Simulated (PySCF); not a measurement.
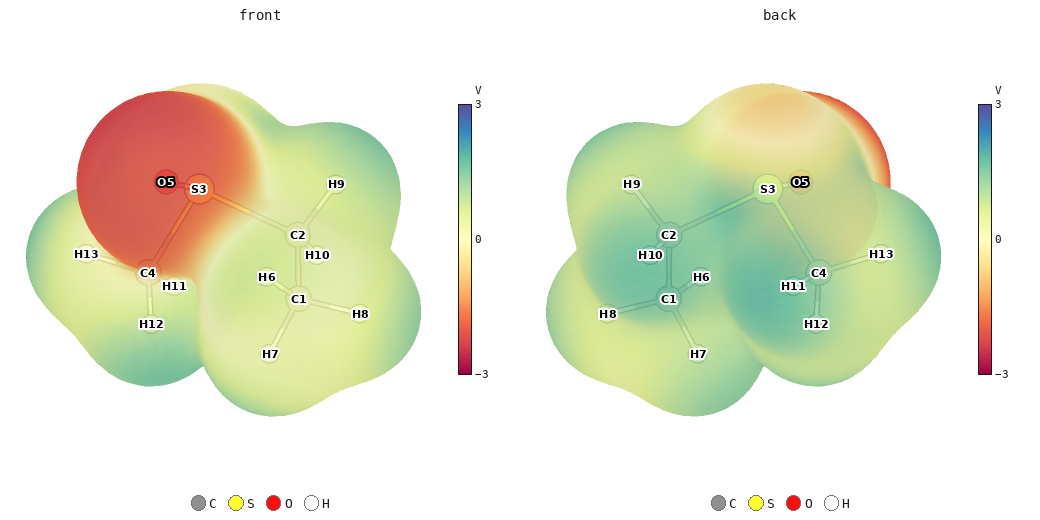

The picture shows: C3H8OS. The electrostatic potential painted on the density surface at 0.004 e/bohr³, seen from the front and from behind; red is negative and blue positive.

Geometry: PBE0-D3(BJ)/def2-SVP.

These are results of PySCF 2.14.0, density-fitted response routines, DFT single point, gas phase, functional PBE0, not measurements.

```yaml
atoms:
  - { symbol: C, position_ang: [1.4650, -0.1842, 0.4661] }
  - { symbol: C, position_ang: [0.7780, 0.2185, -0.8192] }
  - { symbol: S, position_ang: [-0.8423, 1.0304, -0.5101] }
  - { symbol: C, position_ang: [-1.7593, -0.4304, 0.0579] }
  - { symbol: O, position_ang: [-0.6482, 1.8943, 0.7055] }
  - { symbol: H, position_ang: [1.3888, 0.6446, 1.1869] }
  - { symbol: H, position_ang: [1.0098, -1.0777, 0.9181] }
  - { symbol: H, position_ang: [2.5279, -0.4032, 0.2877] }
  - { symbol: H, position_ang: [1.3488, 0.9979, -1.3479] }
  - { symbol: H, position_ang: [0.6076, -0.6095, -1.5258] }
  - { symbol: H, position_ang: [-1.8451, -1.1708, -0.7503] }
  - { symbol: H, position_ang: [-1.2629, -0.8514, 0.9427] }
  - { symbol: H, position_ang: [-2.7551, -0.0630, 0.3396] }
```

Question: Which sites attract a positive test charge, and which a negative one?

Answer: A positive charge is drawn to the negative regions and a negative charge to the positive ones. The most negative region (about −2.3 V) lies over O5, the most positive (about +1.9 V) over H11. O5 is a likely acceptor of a hydrogen bond.

Run time: the PySCF run behind this (13 atoms in its input) took 42 s of wall time on one thread of Intel Xeon at 2.5 GHz, with a peak memory of 0.69 GiB. The host was shared with other jobs, which can slow a run.
